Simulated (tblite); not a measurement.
## Geometry relaxation, with input and output: Si4H9O2F

- system: Si4H9O2F, SMILES F[Si]([SiH3])(O[SiH3])O[SiH3]
- method: GFN2-xTB geometry optimisation, gas phase (tblite 0.8.0)

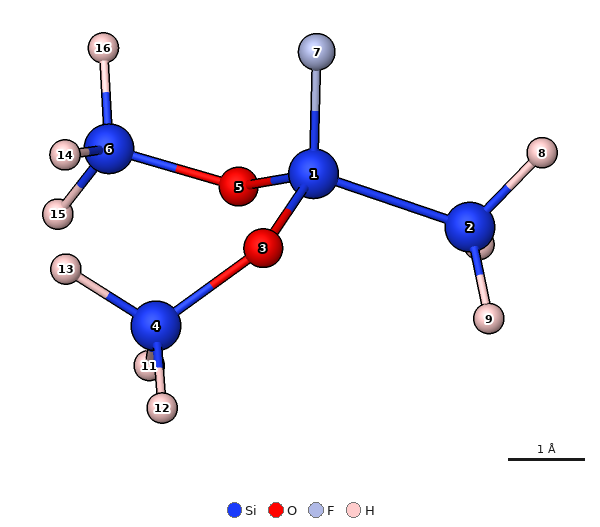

Figure 1. The input geometry (ball-and-stick view, seen at a tilt; atoms are numbered from 1 in the order of the input).

Input file:
```
{"job": {"kind": "relax", "xc": "GFN2-xTB", "basis": "xTB"}, "charge": 0, "multiplicity": 1}
Si     0.511579     0.019770     0.266498
Si     0.292499     0.786091     2.347932
O     -1.009472     0.265740    -0.588332
Si    -2.016464    -1.005964    -1.260133
O      0.895295    -1.690042     0.317147
Si     1.213579    -2.698882    -1.125840
F      1.736612     0.861440    -0.522105
H      1.083648     1.965665     2.523796
H     -1.060656     1.088785     2.606173
H      0.719883    -0.220183     3.259107
H     -1.899390    -2.183981    -0.439722
H     -3.382505    -0.601059    -1.299485
H     -1.600304    -1.321370    -2.599667
H      0.509021    -2.146464    -2.227980
H      0.767785    -4.014549    -0.876813
H      2.606230    -2.708659    -1.397316
```

The first line tells a small driver script what to run in tblite; the rest is the geometry in Å.

Machine: 1 CPU thread, shared host.

Command:
```bash
OMP_NUM_THREADS=1 python <driver script> task.json out
```

The program's output:
```
step      E/eV     max force
  0    -669.48976    2.944
  1    -670.04160    2.322
  2    -670.45711    1.643
  3    -670.52994    0.731
  4    -670.63440    0.711
  5    -670.68988    0.604
  6    -670.75176    0.557
  7    -670.79128    0.526
  8    -670.82600    0.571
  9    -670.85694    0.521
 10    -670.87649    0.389
 11    -670.89130    0.370
 12    -670.90759    0.324
 13    -670.92607    0.481
 14    -670.94340    0.505
 15    -670.95450    0.274
 16    -670.96095    0.198
 17    -670.96903    0.250
 18    -670.97900    0.325
 19    -670.98724    0.277
 20    -670.99265    0.153
 21    -670.99714    0.184
 22    -671.00184    0.199
 23    -671.00781    0.244
 24    -671.01555    0.238
 25    -671.02506    0.218
 26    -671.03465    0.269
 27    -671.04204    0.214
 28    -671.04699    0.182
 29    -671.05020    0.158
 30    -671.05330    0.217
 31    -671.05694    0.238
 32    -671.05993    0.147
 33    -671.06186    0.084
 34    -671.06302    0.074
 35    -671.06390    0.097
 36    -671.06462    0.073
 37    -671.06511    0.037
 38    -671.06545    0.033
 39    -671.06584    0.049
 40    -671.06633    0.059
 41    -671.06682    0.051
 42    -671.06717    0.061
 43    -671.06744    0.055
 44    -671.06776    0.046
 45    -671.06819    0.062
 46    -671.06894    0.088
 47    -671.06988    0.088
 48    -671.07072    0.062
 49    -671.07126    0.047
 50    -671.07166    0.044
 51    -671.07225    0.056
 52    -671.07326    0.081
 53    -671.07454    0.100
 54    -671.07547    0.070
 55    -671.07591    0.054
 56    -671.07616    0.052
 57    -671.07643    0.048
 58    -671.07678    0.053
 59    -671.07712    0.040
 60    -671.07737    0.032
 61    -671.07754    0.031
 62    -671.07767    0.022
 63    -671.07774    0.021
 64    -671.07778    0.012
 65    -671.07781    0.013
 66    -671.07786    0.021
 67    -671.07792    0.024
 68    -671.07800    0.025
 69    -671.07808    0.017
 70    -671.07814    0.015
 71    -671.07818    0.016
 72    -671.07824    0.021
 73    -671.07835    0.032
 74    -671.07854    0.040
 75    -671.07880    0.037
 76    -671.07904    0.031
 77    -671.07919    0.030
 78    -671.07930    0.034
 79    -671.07944    0.041
 80    -671.07970    0.048
 81    -671.08011    0.053
 82    -671.08056    0.044
 83    -671.08089    0.030
 84    -671.08103    0.024
 85    -671.08111    0.025
 86    -671.08121    0.039
 87    -671.08132    0.028
 88    -671.08146    0.026
 89    -671.08154    0.028
 90    -671.08165    0.037
 91    -671.08177    0.038
 92    -671.08189    0.027
 93    -671.08198    0.022
 94    -671.08206    0.027
 95    -671.08215    0.027
 96    -671.08227    0.028
 97    -671.08236    0.016
 98    -671.08240    0.016
 99    -671.08243    0.014
100    -671.08246    0.018
101    -671.08250    0.016
102    -671.08254    0.013
103    -671.08256    0.011
104    -671.08257    0.012
105    -671.08259    0.010
106    -671.08260    0.010
107    -671.08262    0.010
108    -671.08262    0.009
109    -671.08263    0.008
110    -671.08263    0.005
```

Trajectory as extended XYZ (Å, eV, eV/Å), 14 of the 29 frames kept, from step=0 to step=110:
```
16
Properties=species:S:1:pos:R:3:forces:R:3 step=0 energy=-669.48976
Si    0.5116    0.0198    0.2665   -0.6360  -1.6140  -1.9870
Si    0.2925    0.7861    2.3479    0.4060  -0.1660  -0.3680
O    -1.0095    0.2657   -0.5883    1.0850  -2.3930   0.1330
Si   -2.0165   -1.0060   -1.2601    1.4540   1.5630   0.9150
O     0.8953   -1.6900    0.3171   -0.0190   1.3680  -2.5980
Si    1.2136   -2.6989   -1.1258   -0.3510   1.8540   2.2600
F     1.7366    0.8614   -0.5221   -1.3160  -1.0390   0.4080
H     1.0836    1.9657    2.5238    0.3840   0.6160   0.2020
H    -1.0607    1.0888    2.6062   -1.1920   0.3480   0.3650
H     0.7199   -0.2202    3.2591    0.2860  -0.5500   0.7490
H    -1.8994   -2.1840   -0.4397    0.0940  -0.2810   0.3210
H    -3.3825   -0.6011   -1.2995   -0.5720   0.5990   0.1750
H    -1.6003   -1.3214   -2.5997    0.2140   0.0960  -0.4960
H     0.5090   -2.1465   -2.2280   -0.3370   0.3650  -0.6450
H     0.7678   -4.0145   -0.8768   -0.4590  -0.9170   0.5400
H     2.6062   -2.7087   -1.3973    0.9600   0.1510   0.0270
16
Properties=species:S:1:pos:R:3:forces:R:3 step=8 energy=-670.82600
Si    0.4370   -0.0820    0.2399    0.1290   0.0230  -0.2730
Si    0.2753    0.7489    2.3556    0.0110  -0.2040  -0.3420
O    -0.9216    0.0215   -0.6441    0.0600   0.3330   0.2480
Si   -2.0026   -1.0179   -1.2629   -0.0950  -0.0300  -0.0740
O     0.9603   -1.6024    0.0609    0.0270   0.0120   0.5700
Si    1.2380   -2.6607   -1.1334    0.1150  -0.0820  -0.1220
F     1.5482    0.7377   -0.6014   -0.1710   0.1440  -0.0430
H     1.0810    1.9563    2.5285    0.0570   0.0560  -0.0100
H    -1.1033    1.1199    2.6551   -0.1550   0.0360   0.1190
H     0.7377   -0.2255    3.3367    0.0170  -0.0730   0.1880
H    -1.8993   -2.1923   -0.4060   -0.1580  -0.2000  -0.0620
H    -3.3293   -0.4147   -1.2014    0.0790   0.1640   0.1160
H    -1.5763   -1.2422   -2.6365   -0.1360  -0.0390  -0.1360
H     0.5261   -2.1455   -2.2901    0.0870  -0.1650  -0.2740
H     0.7154   -3.9579   -0.7055   -0.0100   0.0840   0.1200
H     2.6806   -2.6468   -1.3121    0.1430  -0.0610  -0.0260
16
Properties=species:S:1:pos:R:3:forces:R:3 step=16 energy=-670.96095
Si    0.4550   -0.0970    0.2080    0.0230   0.1520   0.0290
Si    0.2590    0.6891    2.3292    0.0450   0.0340   0.0280
O    -0.9369   -0.0024   -0.6020   -0.0030   0.0520   0.0370
Si   -2.0190   -1.0077   -1.2675   -0.1210   0.0150  -0.0180
O     1.0084   -1.6082    0.0961    0.0740   0.1360  -0.0010
Si    1.2941   -2.6447   -1.1253    0.0570  -0.1210  -0.0090
F     1.4377    0.7854   -0.7167    0.0420   0.0300  -0.0010
H     1.0634    1.8984    2.4950    0.1050   0.1110  -0.0230
H    -1.0962    1.1032    2.6975   -0.1130  -0.0500  -0.0380
H     0.7161   -0.2130    3.3853    0.0170  -0.1400   0.0300
H    -1.9934   -2.2438   -0.4926   -0.0680  -0.1050  -0.0330
H    -3.2492   -0.2588   -1.1005   -0.1800   0.0800   0.0180
H    -1.6633   -1.2251   -2.6639   -0.0160  -0.0010  -0.0720
H     0.6428   -2.2609   -2.3752    0.0280   0.0180  -0.0060
H     0.7104   -3.8633   -0.5927   -0.0090  -0.1870   0.0430
H     2.7386   -2.6548   -1.2914    0.1200  -0.0250   0.0170
16
Properties=species:S:1:pos:R:3:forces:R:3 step=24 energy=-671.01555
Si    0.4600   -0.0641    0.1796    0.0350   0.0190   0.0920
Si    0.2801    0.6829    2.3303    0.0150   0.0360   0.0570
O    -0.9770   -0.0399   -0.5588    0.0970  -0.0120   0.0240
Si   -2.1002   -0.9729   -1.2667    0.0080   0.0840   0.0180
O     1.1022   -1.5403    0.0399   -0.0420   0.0530  -0.0060
Si    1.3658   -2.6837   -1.0909    0.0150   0.0550   0.0620
F     1.3866    0.8540   -0.7729   -0.0810   0.0110   0.0330
H     1.0990    1.9078    2.4847   -0.1370  -0.1900   0.0400
H    -1.1122    1.0432    2.6819    0.1860  -0.0190  -0.0680
H     0.7043   -0.2675    3.3837   -0.0090   0.1200  -0.2010
H    -2.1214   -2.2718   -0.6055   -0.0610  -0.0820   0.1080
H    -3.2810   -0.1550   -1.0406   -0.1340  -0.0150  -0.0230
H    -1.7576   -1.1775   -2.6667    0.0090   0.0750  -0.1430
H     0.7545   -2.3425   -2.3697   -0.0710   0.0060  -0.0620
H     0.7516   -3.8727   -0.5106    0.0320  -0.0480   0.0300
H     2.8125   -2.7037   -1.2344    0.1360  -0.0890   0.0400
16
Properties=species:S:1:pos:R:3:forces:R:3 step=36 energy=-671.06462
Si    0.4621   -0.0467    0.1334   -0.0180   0.0100   0.0160
Si    0.3067    0.6463    2.2976    0.0040  -0.0260  -0.0690
O    -1.0127   -0.1622   -0.5084   -0.0120   0.0260   0.0080
Si   -2.2274   -0.9111   -1.2763    0.0260  -0.0240  -0.0080
O     1.2526   -1.4386   -0.0709    0.0150   0.0180   0.0190
Si    1.5095   -2.7237   -1.0350   -0.0020   0.0120   0.0000
F     1.2136    0.9887   -0.8501   -0.0130  -0.0190   0.0130
H     1.0994    1.8581    2.5349    0.0160   0.0080   0.0030
H    -1.0823    0.9892    2.6323    0.0060  -0.0010   0.0290
H     0.7477   -0.3405    3.2912    0.0070  -0.0200  -0.0160
H    -2.3719   -2.2549   -0.7108    0.0120   0.0230   0.0010
H    -3.3631   -0.0463   -0.9745   -0.0370   0.0000  -0.0070
H    -1.9132   -0.9750   -2.7020    0.0020   0.0050  -0.0120
H     0.9114   -2.4945   -2.3501    0.0330  -0.0270   0.0110
H     0.8710   -3.8438   -0.3469   -0.0260  -0.0150   0.0180
H     2.9639   -2.8489   -1.0813   -0.0120   0.0270  -0.0080
16
Properties=species:S:1:pos:R:3:forces:R:3 step=44 energy=-671.06776
Si    0.4521   -0.0457    0.1298   -0.0020   0.0240  -0.0050
Si    0.3099    0.6419    2.2931    0.0070  -0.0150  -0.0310
O    -1.0248   -0.1559   -0.5077   -0.0030   0.0040  -0.0030
Si   -2.2341   -0.9053   -1.2851    0.0240  -0.0180   0.0120
O     1.2593   -1.4292   -0.0694   -0.0440  -0.0040  -0.0130
Si    1.5129   -2.7261   -1.0195    0.0030   0.0250  -0.0190
F     1.1999    0.9897   -0.8554   -0.0020   0.0000  -0.0040
H     1.1066    1.8502    2.5349    0.0200   0.0050   0.0020
H    -1.0726    0.9875    2.6495   -0.0030  -0.0050   0.0240
H     0.7595   -0.3597    3.2669    0.0080  -0.0170   0.0090
H    -2.3700   -2.2447   -0.7078    0.0080   0.0050  -0.0290
H    -3.3816   -0.0544   -0.9836   -0.0140   0.0070  -0.0120
H    -1.9144   -0.9582   -2.7109   -0.0040  -0.0090   0.0140
H     0.9352   -2.5187   -2.3471   -0.0080  -0.0080   0.0140
H     0.8620   -3.8393   -0.3288    0.0070   0.0120   0.0130
H     2.9675   -2.8358   -1.0757    0.0030  -0.0070   0.0290
16
Properties=species:S:1:pos:R:3:forces:R:3 step=52 energy=-671.07326
Si    0.4199   -0.0147    0.0966    0.0130   0.0410   0.0570
Si    0.3345    0.6181    2.2821    0.0040  -0.0400  -0.0690
O    -1.0733   -0.1471   -0.4954   -0.0070   0.0120  -0.0170
Si   -2.2735   -0.8817   -1.3000   -0.0390   0.0330  -0.0610
O     1.2456   -1.3833   -0.1172   -0.0180   0.0450  -0.0020
Si    1.5473   -2.7257   -0.9788    0.0050  -0.0710   0.0380
F     1.1397    1.0280   -0.9025   -0.0350  -0.0080   0.0070
H     1.1518    1.8101    2.5345    0.0170   0.0040   0.0190
H    -1.0302    0.9511    2.7104   -0.0110   0.0140  -0.0010
H     0.7997   -0.4320    3.1962    0.0310  -0.0010   0.0240
H    -2.4051   -2.2371   -0.7696    0.0060  -0.0350   0.0220
H    -3.4345   -0.0434   -1.0018    0.0440  -0.0190   0.0100
H    -1.9513   -0.9018   -2.7258    0.0150  -0.0010   0.0010
H     1.0108   -2.6162   -2.3307   -0.0330   0.0240  -0.0560
H     0.8822   -3.7976   -0.2371    0.0160  -0.0100   0.0000
H     3.0038   -2.8305   -0.9778   -0.0080   0.0120   0.0270
16
Properties=species:S:1:pos:R:3:forces:R:3 step=60 energy=-671.07737
Si    0.3901    0.0107    0.0900    0.0090  -0.0220   0.0190
Si    0.3498    0.6067    2.2834    0.0070   0.0030   0.0120
O    -1.1018   -0.0931   -0.5131    0.0040   0.0020  -0.0060
Si   -2.2618   -0.8869   -1.3227   -0.0030   0.0060  -0.0110
O     1.1828   -1.3774   -0.1187    0.0050  -0.0200  -0.0250
Si    1.5198   -2.7229   -0.9654   -0.0040   0.0170   0.0180
F     1.1307    1.0400   -0.9060   -0.0180   0.0060   0.0010
H     1.1854    1.7857    2.5398    0.0110   0.0120   0.0070
H    -1.0004    0.9497    2.7508    0.0030  -0.0050  -0.0030
H     0.8414   -0.4532    3.1750   -0.0030   0.0050  -0.0050
H    -2.3541   -2.2379   -0.7703    0.0080  -0.0280   0.0040
H    -3.4463   -0.0846   -1.0350   -0.0140   0.0120  -0.0050
H    -1.9170   -0.9186   -2.7420    0.0050   0.0020  -0.0100
H     0.9942   -2.6200   -2.3267    0.0040  -0.0020   0.0210
H     0.8759   -3.8080   -0.2229    0.0030   0.0170  -0.0120
H     2.9790   -2.7938   -0.9329   -0.0190  -0.0050  -0.0050
16
Properties=species:S:1:pos:R:3:forces:R:3 step=68 energy=-671.07800
Si    0.3824    0.0127    0.0883   -0.0040  -0.0080   0.0050
Si    0.3592    0.6044    2.2832    0.0000  -0.0030   0.0170
O    -1.1106   -0.0963   -0.5115   -0.0060  -0.0150   0.0040
Si   -2.2683   -0.8852   -1.3299    0.0020   0.0030  -0.0010
O     1.1840   -1.3686   -0.1297    0.0070   0.0030  -0.0130
Si    1.5241   -2.7242   -0.9570   -0.0060   0.0210   0.0120
F     1.1029    1.0544   -0.9089    0.0110   0.0070  -0.0050
H     1.1984    1.7807    2.5448    0.0000  -0.0010  -0.0030
H    -0.9902    0.9429    2.7563    0.0060   0.0030   0.0020
H     0.8526   -0.4616    3.1668   -0.0010   0.0080  -0.0040
H    -2.3561   -2.2411   -0.7846    0.0000   0.0010  -0.0090
H    -3.4520   -0.0805   -1.0401   -0.0010  -0.0100  -0.0080
H    -1.9213   -0.9080   -2.7500    0.0010   0.0000   0.0080
H     1.0049   -2.6370   -2.3201   -0.0060   0.0030  -0.0100
H     0.8757   -3.7997   -0.2078   -0.0100  -0.0090   0.0080
H     2.9817   -2.7966   -0.9165    0.0050  -0.0040  -0.0020
16
Properties=species:S:1:pos:R:3:forces:R:3 step=76 energy=-671.07904
Si    0.3712    0.0177    0.0945   -0.0050  -0.0010  -0.0150
Si    0.3757    0.6033    2.2913   -0.0020   0.0130   0.0110
O    -1.1272   -0.1232   -0.4865    0.0050   0.0220  -0.0080
Si   -2.2671   -0.8949   -1.3468    0.0140  -0.0020   0.0260
O     1.1996   -1.3422   -0.1532    0.0050  -0.0030   0.0090
Si    1.5134   -2.7209   -0.9500   -0.0110   0.0060  -0.0170
F     1.0678    1.0822   -0.8968   -0.0190  -0.0030  -0.0060
H     1.2225    1.7762    2.5462   -0.0060  -0.0050  -0.0100
H    -0.9674    0.9479    2.7770    0.0050  -0.0010   0.0100
H     0.8796   -0.4618    3.1691   -0.0060  -0.0040  -0.0030
H    -2.3469   -2.2588   -0.8220   -0.0190  -0.0090  -0.0100
H    -3.4608   -0.0994   -1.0740    0.0020  -0.0080   0.0140
H    -1.9082   -0.8947   -2.7628    0.0290   0.0040  -0.0110
H     0.9954   -2.6486   -2.3163    0.0060  -0.0030   0.0190
H     0.8501   -3.7779   -0.1851   -0.0040   0.0070  -0.0020
H     2.9697   -2.8085   -0.9015    0.0070  -0.0140  -0.0070
16
Properties=species:S:1:pos:R:3:forces:R:3 step=88 energy=-671.08146
Si    0.3538    0.0248    0.1086    0.0130   0.0000   0.0230
Si    0.3969    0.6104    2.3069   -0.0100  -0.0100   0.0100
O    -1.1496   -0.1525   -0.4484    0.0040  -0.0050   0.0130
Si   -2.2404   -0.9243   -1.3710   -0.0050   0.0160  -0.0010
O     1.2227   -1.3046   -0.1722   -0.0080   0.0010  -0.0040
Si    1.4797   -2.7078   -0.9476   -0.0060   0.0040   0.0190
F     1.0014    1.1215   -0.8803   -0.0030  -0.0020  -0.0210
H     1.2574    1.7791    2.5328   -0.0040  -0.0050  -0.0010
H    -0.9300    0.9672    2.8287    0.0100  -0.0040  -0.0120
H     0.9112   -0.4541    3.1815   -0.0070   0.0090  -0.0230
H    -2.3286   -2.3031   -0.8889    0.0110  -0.0110   0.0010
H    -3.4574   -0.1586   -1.1152    0.0090  -0.0020  -0.0060
H    -1.8197   -0.8815   -2.7706   -0.0010   0.0030   0.0110
H     0.9527   -2.6417   -2.3090   -0.0010   0.0060  -0.0110
H     0.7849   -3.7315   -0.1655   -0.0020   0.0000   0.0020
H     2.9322   -2.8469   -0.9065    0.0000   0.0000  -0.0010
16
Properties=species:S:1:pos:R:3:forces:R:3 step=96 energy=-671.08227
Si    0.3447    0.0328    0.1121   -0.0010  -0.0040   0.0000
Si    0.4080    0.6118    2.3100   -0.0030  -0.0160  -0.0030
O    -1.1662   -0.1747   -0.4131    0.0000   0.0150   0.0100
Si   -2.2276   -0.9343   -1.3791    0.0020  -0.0060   0.0170
O     1.2283   -1.2829   -0.1859    0.0090   0.0010   0.0010
Si    1.4628   -2.7018   -0.9390   -0.0110   0.0220  -0.0150
F     0.9551    1.1365   -0.8928    0.0010  -0.0040  -0.0120
H     1.2762    1.7748    2.5303    0.0030   0.0070   0.0090
H    -0.9115    0.9695    2.8476    0.0050  -0.0030  -0.0070
H     0.9293   -0.4638    3.1654   -0.0040   0.0080   0.0000
H    -2.3059   -2.3233   -0.9234   -0.0020   0.0000  -0.0050
H    -3.4539   -0.1801   -1.1389   -0.0090  -0.0020   0.0030
H    -1.7796   -0.8610   -2.7674    0.0050   0.0020  -0.0150
H     0.9409   -2.6413   -2.3039    0.0000  -0.0040   0.0100
H     0.7546   -3.7043   -0.1434   -0.0130  -0.0160   0.0040
H     2.9121   -2.8615   -0.8951    0.0180   0.0000   0.0040
16
Properties=species:S:1:pos:R:3:forces:R:3 step=104 energy=-671.08257
Si    0.3481    0.0336    0.1102   -0.0020  -0.0020  -0.0010
Si    0.4080    0.6126    2.3072   -0.0010  -0.0050   0.0040
O    -1.1672   -0.1709   -0.4042    0.0020  -0.0040  -0.0060
Si   -2.2238   -0.9332   -1.3738   -0.0010  -0.0040  -0.0010
O     1.2304   -1.2843   -0.1819   -0.0010   0.0000  -0.0020
Si    1.4619   -2.7013   -0.9398   -0.0050   0.0100  -0.0010
F     0.9556    1.1292   -0.9053    0.0030   0.0000  -0.0070
H     1.2725    1.7765    2.5360    0.0060   0.0060   0.0030
H    -0.9143    0.9674    2.8384   -0.0050   0.0010   0.0000
H     0.9250   -0.4637    3.1635    0.0020   0.0000   0.0050
H    -2.3006   -2.3241   -0.9229    0.0020   0.0060  -0.0010
H    -3.4533   -0.1832   -1.1354   -0.0010  -0.0040   0.0030
H    -1.7733   -0.8583   -2.7624    0.0000   0.0040   0.0030
H     0.9358   -2.6353   -2.3022    0.0050  -0.0030  -0.0030
H     0.7506   -3.7067   -0.1494   -0.0040  -0.0050   0.0030
H     2.9119   -2.8619   -0.8949    0.0000  -0.0010  -0.0010
16
Properties=species:S:1:pos:R:3:forces:R:3 step=110 energy=-671.08263
Si    0.3488    0.0342    0.1101    0.0020  -0.0010  -0.0010
Si    0.4086    0.6125    2.3080    0.0000   0.0040   0.0020
O    -1.1664   -0.1738   -0.4028   -0.0010   0.0010   0.0000
Si   -2.2233   -0.9338   -1.3738    0.0010   0.0010   0.0000
O     1.2325   -1.2828   -0.1822   -0.0010  -0.0030  -0.0010
Si    1.4607   -2.7002   -0.9400    0.0000  -0.0050   0.0010
F     0.9535    1.1277   -0.9096    0.0020   0.0010   0.0020
H     1.2726    1.7771    2.5385    0.0010   0.0000  -0.0010
H    -0.9150    0.9677    2.8365    0.0000  -0.0010   0.0000
H     0.9253   -0.4621    3.1668   -0.0010   0.0000  -0.0010
H    -2.2996   -2.3249   -0.9248    0.0010  -0.0030  -0.0010
H    -3.4532   -0.1852   -1.1335   -0.0010  -0.0020   0.0020
H    -1.7715   -0.8552   -2.7616   -0.0020   0.0030  -0.0010
H     0.9362   -2.6359   -2.3033    0.0030   0.0010   0.0000
H     0.7477   -3.7055   -0.1498    0.0010   0.0040  -0.0020
H     2.9107   -2.8635   -0.8953   -0.0040   0.0000   0.0010
```

Results in brief:

```csv
quantity,value
outcome,converged
total energy,−671.0826 eV
wall time,7.8 s
peak memory,0.18 GiB
```

Hardware used: one thread of Arm Neoverse N1. The machine was shared with other jobs.
